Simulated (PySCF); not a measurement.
Geometry relaxation of C$_{4}$H$_{5}$F$_{3}$O

The run: geometry relaxation of C$_{4}$H$_{5}$F$_{3}$O, SMILES CC(=O)CC(F)(F)F. Method and program: PBE0-D3(BJ)/def2-SVP geometry optimisation from a GFN2-xTB Hessian, gas phase (PySCF 2.14.0).

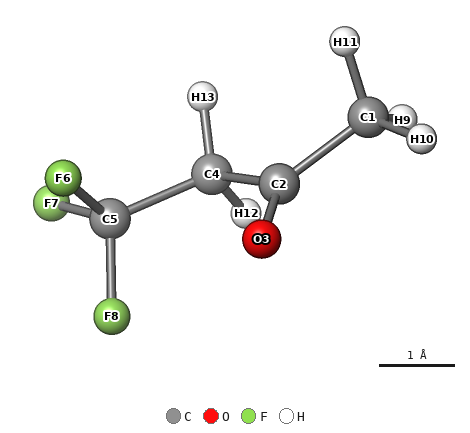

**Figure 1.** The starting structure (ball-and-stick view, seen at a tilt; atoms are numbered from 1 in the order of the input). Bond lengths as drawn: C–C 1.50 to 1.53 Å, C–F 1.33 to 1.35 Å, C–H 1.09 Å and C–O 1.20 Å.

Input:
```
{"job": {"kind": "geom", "xc": "PBE0", "basis": "def2-SVP", "d3": "d3bj", "grid": 1, "maxiter": 40}, "charge": 0, "multiplicity": 1}
C     -2.000948    -0.017112     0.018403
C     -0.599366    -0.541698     0.150644
O     -0.325970    -1.661878     0.470401
C      0.466806     0.512454    -0.168790
C      1.837118    -0.097375    -0.409828
F      1.831604    -0.993170    -1.401934
F      2.720911     0.855956    -0.770121
F      2.347224    -0.690456     0.669422
H     -2.093761     0.963479     0.477358
H     -2.700419    -0.712698     0.473038
H     -2.241284     0.077932    -1.039364
H      0.551126     1.198929     0.677321
H      0.186921     1.082452    -1.056083
```

The first line tells a small driver script what to run in PySCF; the rest is the geometry in Å.

Run on 1 CPU thread, shared host.

Run as:
```bash
OMP_NUM_THREADS=1 python <driver script> task.json out
```

The program's output:
```
step      E/eV     max force
  0    -14402.05348   1.1963
  1    -14402.08946   0.2998
  2    -14402.09139   0.0788
  3    -14402.09194   0.0920
  4    -14402.09207   0.0283
  5    -14402.09218   0.0296
  6    -14402.09223   0.0659
  7    -14402.09249   0.0420
  8    -14402.09259   0.0244
```

Trajectory as extended XYZ (Å, eV, eV/Å), 8 of the 9 frames kept, from step=0 to step=8:
```
13
Properties=species:S:1:pos:R:3:forces:R:3 step=0 energy=-14402.05348
C    -2.0009   -0.0171    0.0184    0.1940  -0.4310   0.1990
C    -0.5994   -0.5417    0.1506    0.0130   0.8180  -0.1960
O    -0.3260   -1.6619    0.4704    0.0460  -0.3790   0.1050
C     0.4668    0.5125   -0.1688    0.5430  -1.0660   0.0060
C     1.8371   -0.0974   -0.4098    0.6020   0.0720  -0.1450
F     1.8316   -0.9932   -1.4019   -0.2530   0.1150   0.1510
F     2.7209    0.8560   -0.7701   -0.3070   0.0060   0.0750
F     2.3472   -0.6905    0.6694   -0.2890   0.0970  -0.0510
H    -2.0938    0.9635    0.4774   -0.0660   0.4500   0.1460
H    -2.7004   -0.7127    0.4730   -0.2670  -0.2540   0.1660
H    -2.2413    0.0779   -1.0394   -0.1040   0.1040  -0.4460
H     0.5511    1.1989    0.6773   -0.0320   0.2440   0.1750
H     0.1869    1.0825   -1.0561   -0.0800   0.2220  -0.1850
13
Properties=species:S:1:pos:R:3:forces:R:3 step=1 energy=-14402.08946
C    -2.0140   -0.0124    0.0468   -0.0430   0.1140  -0.0890
C    -0.6034   -0.5343    0.1173    0.0560  -0.2050   0.0450
O    -0.3506   -1.6757    0.4091   -0.0080   0.1210  -0.0330
C     0.4865    0.4752   -0.2066   -0.0190   0.1840   0.0410
C     1.8707   -0.1015   -0.4009   -0.2860   0.0010   0.0900
F     1.8832   -1.0163   -1.3685    0.0960   0.0270   0.0190
F     2.7152    0.8775   -0.7534    0.0780  -0.0530  -0.0220
F     2.3406   -0.6574    0.7123    0.0470  -0.0010  -0.0640
H    -2.1147    0.9586    0.5603    0.0100  -0.0610  -0.0330
H    -2.7029   -0.7473    0.4828    0.0310   0.0150  -0.0170
H    -2.2853    0.1540   -1.0127    0.0160  -0.0190   0.1140
H     0.5343    1.2120    0.6174    0.0040  -0.0800  -0.1100
H     0.2203    1.0444   -1.1133    0.0190  -0.0430   0.0590
13
Properties=species:S:1:pos:R:3:forces:R:3 step=2 energy=-14402.09139
C    -2.0129   -0.0110    0.0517    0.0230  -0.0160  -0.0070
C    -0.6013   -0.5362    0.1092    0.0030  -0.0710   0.0190
O    -0.3444   -1.6800    0.3838   -0.0290   0.0710  -0.0180
C     0.4839    0.4807   -0.2103   -0.0130   0.0420   0.0130
C     1.8646   -0.0995   -0.3955    0.0310  -0.0010  -0.0100
F     1.8943   -0.9928   -1.3826   -0.0090  -0.0190  -0.0010
F     2.7289    0.8758   -0.7168   -0.0170   0.0060   0.0050
F     2.3196   -0.6823    0.7092   -0.0020  -0.0020   0.0120
H    -2.1003    0.9763    0.5287   -0.0030   0.0170   0.0100
H    -2.6932   -0.7281    0.5276    0.0090   0.0000  -0.0050
H    -2.3072    0.1119   -1.0038    0.0000   0.0040  -0.0050
H     0.5281    1.2182    0.6089   -0.0010  -0.0190  -0.0270
H     0.2198    1.0439   -1.1195    0.0090  -0.0120   0.0150
13
Properties=species:S:1:pos:R:3:forces:R:3 step=3 energy=-14402.09194
C    -2.0120   -0.0112    0.0526   -0.0320   0.0210  -0.0090
C    -0.6009   -0.5360    0.1109   -0.0200   0.0890  -0.0120
O    -0.3426   -1.6757    0.3939    0.0060  -0.0510   0.0110
C     0.4822    0.4815   -0.2172    0.0090  -0.0370   0.0060
C     1.8631   -0.1012   -0.3947    0.0580  -0.0180  -0.0100
F     1.8931   -1.0170   -1.3615   -0.0230   0.0130   0.0130
F     2.7236    0.8685   -0.7405   -0.0040   0.0120   0.0020
F     2.3244   -0.6586    0.7212   -0.0270   0.0090   0.0010
H    -2.1104    0.9498    0.5843    0.0130  -0.0550  -0.0310
H    -2.6956   -0.7557    0.4807    0.0070   0.0280  -0.0170
H    -2.2897    0.1716   -1.0004    0.0100  -0.0090   0.0530
H     0.5257    1.2268    0.5934   -0.0010   0.0020  -0.0010
H     0.2191    1.0340   -1.1322    0.0030  -0.0040  -0.0060
13
Properties=species:S:1:pos:R:3:forces:R:3 step=5 energy=-14402.09218
C    -2.0124   -0.0091    0.0612   -0.0010   0.0110  -0.0070
C    -0.6023   -0.5378    0.1024   -0.0030  -0.0040  -0.0050
O    -0.3463   -1.6818    0.3732    0.0020  -0.0020   0.0020
C     0.4815    0.4771   -0.2285    0.0050   0.0230   0.0040
C     1.8671   -0.1004   -0.3902   -0.0270   0.0080   0.0090
F     1.9093   -1.0122   -1.3593    0.0110  -0.0080   0.0050
F     2.7280    0.8742   -0.7217    0.0000  -0.0110   0.0030
F     2.3129   -0.6591    0.7310    0.0040   0.0020  -0.0040
H    -2.1013    0.9475    0.5991    0.0000  -0.0090  -0.0080
H    -2.6947   -0.7529    0.4908    0.0010   0.0060  -0.0040
H    -2.3003    0.1805   -0.9865    0.0030   0.0020   0.0110
H     0.5160    1.2343    0.5722    0.0000  -0.0110  -0.0150
H     0.2226    1.0167   -1.1531    0.0040  -0.0060   0.0090
13
Properties=species:S:1:pos:R:3:forces:R:3 step=6 energy=-14402.09223
C    -2.0126   -0.0071    0.0723   -0.0200   0.0380  -0.0230
C    -0.6032   -0.5400    0.0899    0.0020  -0.0400   0.0060
O    -0.3470   -1.6877    0.3466   -0.0130   0.0380  -0.0050
C     0.4795    0.4742   -0.2461   -0.0020   0.0410   0.0000
C     1.8689   -0.1000   -0.3836   -0.0090  -0.0120   0.0090
F     1.9287   -1.0230   -1.3414    0.0060   0.0070   0.0200
F     2.7313    0.8735   -0.7142   -0.0050  -0.0120   0.0060
F     2.3010   -0.6441    0.7511   -0.0060   0.0120  -0.0220
H    -2.0952    0.9315    0.6449    0.0030  -0.0500  -0.0340
H    -2.6940   -0.7640    0.4818    0.0160   0.0270  -0.0150
H    -2.3070    0.2208   -0.9676    0.0160  -0.0110   0.0630
H     0.5030    1.2469    0.5404    0.0020  -0.0230  -0.0250
H     0.2266    0.9956   -1.1835    0.0110  -0.0140   0.0220
13
Properties=species:S:1:pos:R:3:forces:R:3 step=7 energy=-14402.09249
C    -2.0116   -0.0068    0.0737   -0.0180   0.0090   0.0010
C    -0.6037   -0.5408    0.0858    0.0120  -0.0240   0.0080
O    -0.3479   -1.6894    0.3378   -0.0010   0.0100   0.0020
C     0.4791    0.4741   -0.2486   -0.0270  -0.0190  -0.0260
C     1.8677   -0.0993   -0.3820    0.0150  -0.0270  -0.0050
F     1.9305   -1.0299   -1.3318   -0.0020   0.0060  -0.0020
F     2.7287    0.8726   -0.7196    0.0110   0.0040   0.0030
F     2.2994   -0.6340    0.7566    0.0050   0.0020   0.0140
H    -2.0913    0.9249    0.6551   -0.0050  -0.0080  -0.0090
H    -2.6941   -0.7659    0.4761    0.0100   0.0150  -0.0060
H    -2.3063    0.2316   -0.9616    0.0010   0.0030   0.0030
H     0.5017    1.2465    0.5352   -0.0020   0.0280   0.0270
H     0.2277    0.9934   -1.1863    0.0010   0.0020  -0.0110
13
Properties=species:S:1:pos:R:3:forces:R:3 step=8 energy=-14402.09259
C    -2.0115   -0.0057    0.0785   -0.0050   0.0060  -0.0060
C    -0.6041   -0.5428    0.0822   -0.0040   0.0240  -0.0010
O    -0.3487   -1.6915    0.3314    0.0040  -0.0180   0.0060
C     0.4775    0.4721   -0.2568    0.0020  -0.0080  -0.0040
C     1.8688   -0.0995   -0.3799    0.0100   0.0020   0.0000
F     1.9407   -1.0286   -1.3303   -0.0040  -0.0020   0.0070
F     2.7313    0.8744   -0.7094    0.0000   0.0000  -0.0010
F     2.2929   -0.6336    0.7620   -0.0050  -0.0030   0.0050
H    -2.0883    0.9201    0.6697    0.0000  -0.0060  -0.0060
H    -2.6937   -0.7671    0.4757   -0.0020   0.0030  -0.0020
H    -2.3089    0.2443   -0.9533    0.0020   0.0000   0.0030
H     0.4953    1.2520    0.5209    0.0000   0.0030   0.0030
H     0.2288    0.9827   -1.2002    0.0020  -0.0030  -0.0030
```

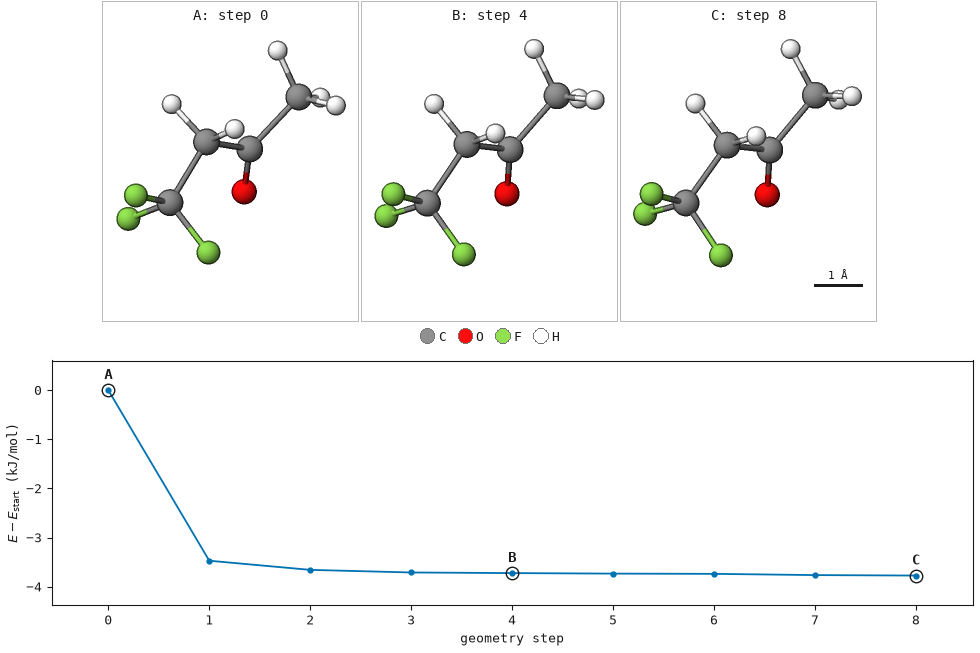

**Figure 2.** Frames of the relaxation (ball-and-stick view, seen at a tilt) above the curves, on which the letters mark them (steps are counted from 0).

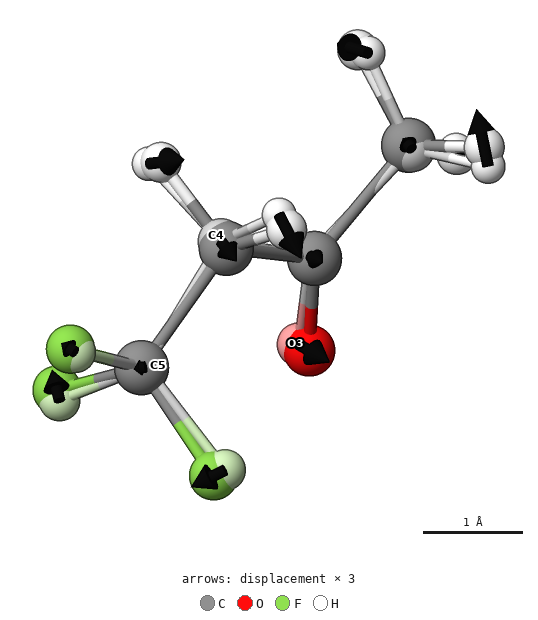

**Figure 3.** Start (faint) and end (solid) with the displacements as black arrows, magnified 3 times (ball-and-stick view, seen at a tilt). The two geometries are laid on each other by the best rigid fit. The largest moves after the best rigid fit, 0.20 Å, are those of H9 and H11. By element the largest moves are H 0.20 Å, O 0.14 Å, F 0.13 Å, C 0.10 Å. Among the contacts that change: C2–C4 1.533 → 1.521 Å, C1–H10 1.086 → 1.097 Å, C4–C5 1.519 → 1.509 Å, C5–F7 1.349 → 1.342 Å. Among the angles that change: H12–C4–H13 108.7° → 106.3°, C1–C2–C4 113.0° → 115.2°. Over 8 geometry steps the energy falls by 3.77 kJ/mol. Largest force component: 1.1 eV/Å at the start, 0.024 eV/Å at the end. (Atoms are counted from 1 in the order of the input.)

Key numbers:

```csv
quantity,value
outcome,converged
total energy,−529.267145 hartree
wall time,63 s
peak memory,0.51 GiB
```

Hardware: one thread of Arm Neoverse V1. The machine was shared with other jobs.
